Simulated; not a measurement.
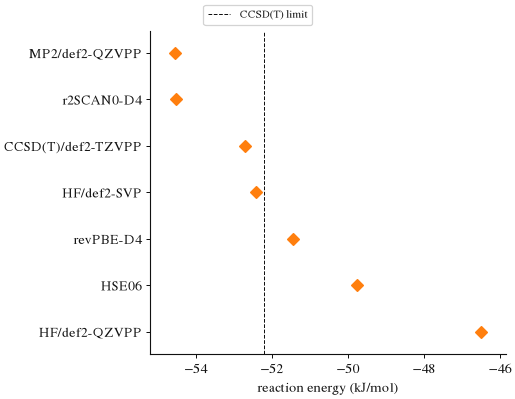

Electronic reaction energy of AlSiH₅O₂ ([OH][AlH][SiH2]O) + CH₇NSi (C[SiH2]N) → CH₈OSi₂ (C[SiH2][SiH2]O) + AlNH₄O ([NH2][AlH][OH]) (SMILES in brackets) at several levels (functionals in def2-TZVPP unless a basis is named), isolated molecules at PBE0-D4 triple-zeta geometries, minima by their frequencies, no zero-point or thermal terms. The line is frozen-core CCSD(T) at the basis limit (MP2 extrapolated from triple and quadruple zeta, plus CCSD(T) less MP2 in a smaller set). No dispersion term is added to HSE06. The distance of MP2/def2-QZVPP, CCSD(T)/def2-TZVPP and HF/def2-SVP to the limit includes basis error.

Question: What do zero-point energy and temperature add?

Answer: Zero-point change 0.2 kJ/mol; at 298.15 K and 1 bar the CCSD(T) limit plus thermal terms gives an enthalpy of reaction of −52.8 and a free energy of −49.5 kJ/mol (harmonic PBE0-D4 modes, ideal gas).

Question: What range do the values span, the line included?

Answer: From −54.5 kJ/mol (MP2/def2-QZVPP) to −46.5 kJ/mol (HF/def2-QZVPP).

Caveats: one conformer of each flexible molecule.
